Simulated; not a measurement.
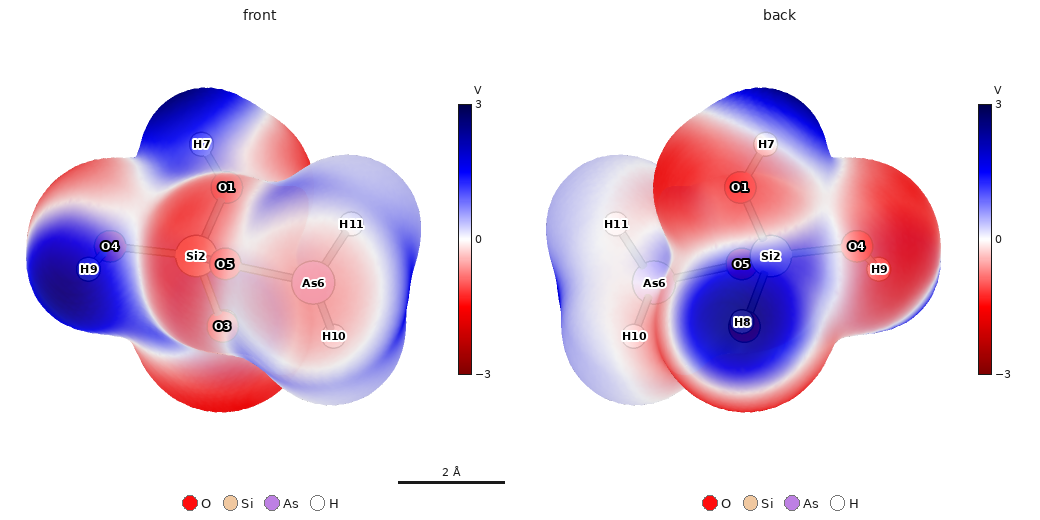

AsH₅O₄Si (SMILES O[Si](O)(O)O[AsH2]). The molecular electrostatic potential painted on the density surface at 0.002 e/bohr³, seen from the front and from behind; red is negative and blue positive.

Theory: RKS PBE0/def2-SVP.

```tsv
atom	x (Å)	y (Å)	z (Å)
O	-1.2257	-1.1954	-0.6713
Si	-0.4252	-0.4236	0.5461
O	0.5907	-1.5322	1.2174
O	-1.5709	0.1834	1.5648
O	0.5054	0.8507	0.0740
As	2.0016	0.8619	-0.9329
H	-2.0693	-0.8049	-0.9172
H	0.2632	-2.4359	1.2343
H	-1.2980	0.9545	2.0706
H	2.6387	-0.4129	-0.3683
H	1.4436	0.0739	-2.1272
```

### Which sites attract a positive test charge, and which a negative one?

A positive charge is drawn to the negative regions and a negative charge to the positive ones. The most negative region (about −1.5 V) lies over O3, the most positive (about +2.5 V) over H7, H8 and H9. O3 is a likely acceptor of a hydrogen bond.

Run time: the PBE0/def2-SVP relaxation behind this (11 atoms in its input) took 56 s on 2 threads of Intel Xeon Platinum 8488C (Sapphire Rapids), with a peak memory of 0.38 GiB. The host was shared, so the time is rough. The program was a development build.
